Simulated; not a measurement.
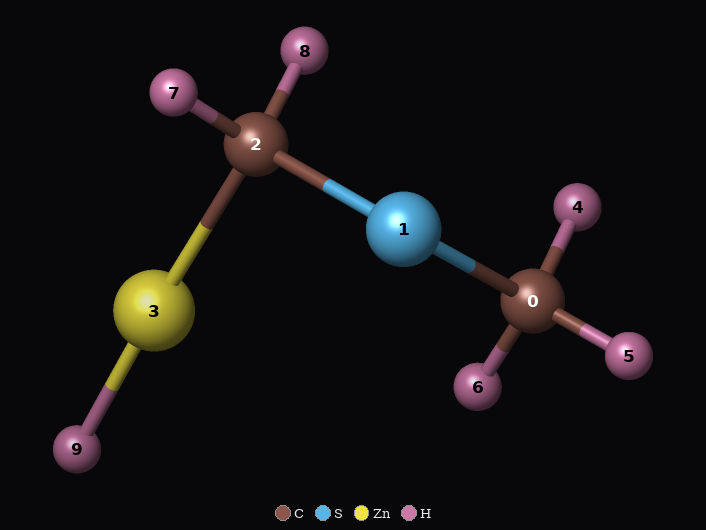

Starting geometry of the run. Atoms are numbered from 0, in the order of the input.

Input:

```yaml
crystal:
  periodic: [false, false, false]
  atoms:
    - {symbol: C, position_ang: [-1.353600, 0.763068, -0.150152]}
    - {symbol: S, position_ang: [-0.330772, 0.478964, 1.297162]}
    - {symbol: C, position_ang: [0.671821, -0.910602, 0.715615]}
    - {symbol: Zn, position_ang: [1.802579, -0.270819, -0.744690]}
    - {symbol: H, position_ang: [-1.959966, -0.115084, -0.381214]}
    - {symbol: H, position_ang: [-2.018502, 1.596251, 0.080425]}
    - {symbol: H, position_ang: [-0.757365, 1.031111, -1.027981]}
    - {symbol: H, position_ang: [1.305567, -1.183854, 1.564790]}
    - {symbol: H, position_ang: [0.035243, -1.772546, 0.501951]}
    - {symbol: H, position_ang: [2.688098, 0.332409, -1.853106]}
basis:
  gaussian: {orbitals: def2-SVP}
hamiltonian: {xc: {name: PBE}, dispersion: d3bj}
md: {timestep: 0.5 fs, n_steps: 20, ensemble: nvt_nose_hoover, temperature: 300, initial_velocities: maxwell_boltzmann, seed: 95}
```

It was started with:

```sh
dft run in.yaml --threads 4 --pin off --events-out ev --progress --plain --max-ram 10444MiB
```

Output (its end):

```
mean field -61398.95567352 eV, -2256.3700032948 hartree, gradient 1.2e-5 eV, S^2 0.000000; 1 other end points of the search recorded, 0 dependent functions left out
the calculation of the forces begins
reference -61398.95571906 eV, -2256.3700049685 hartree; 32, 32 occupied and 75, 75 virtual orbitals, 1227 factors
md step    20: t =    10.00 fs  T =   180.3 K  F+E_penalty+E_count = -61399.17956440 eV  E_kin = 0.186470 eV  conserved = -61398.99353036 eV  (29 SCF iters)
Total energy: -61399.17960994 eV, -2256.3782328068 hartree
Atom 0 at    -1.413649     0.797518    -0.135885 Å, force     1.131575    -1.036473     0.195945 eV/Å
Atom 1 at    -0.329670     0.489621     1.272857 Å, force     0.439029    -0.537207     0.998573 eV/Å
Atom 2 at     0.710116    -0.980391     0.738345 Å, force    -0.368622     1.041300    -0.677671 eV/Å
Atom 3 at     1.803490    -0.270062    -0.744201 Å, force     0.246828    -0.026691     0.099768 eV/Å
Atom 4 at    -2.020705    -0.077872    -0.371535 Å, force    -0.362124    -0.419597    -0.216640 eV/Å
Atom 5 at    -2.046121     1.620471     0.132945 Å, force    -0.612664     1.011584     0.147279 eV/Å
Atom 6 at    -0.722317     1.029150    -0.942721 Å, force    -0.110445     0.352092    -0.992279 eV/Å
Atom 7 at     1.365456    -1.176960     1.600823 Å, force     0.097686    -0.075509     0.253592 eV/Å
Atom 8 at     0.086955    -1.865719     0.538920 Å, force    -0.196561    -0.218831     0.074142 eV/Å
Atom 9 at     2.794902     0.392210    -1.773079 Å, force    -0.264703    -0.090669     0.117290 eV/Å
Dipole moment:    -0.103371    -0.177055    -0.206021 e Å
```

The calculation finished and met its thresholds.

Run time: the run behind this (10 atoms in its input) needed 15 s of wall time on 4 threads (processor not recorded). The program was a development build.
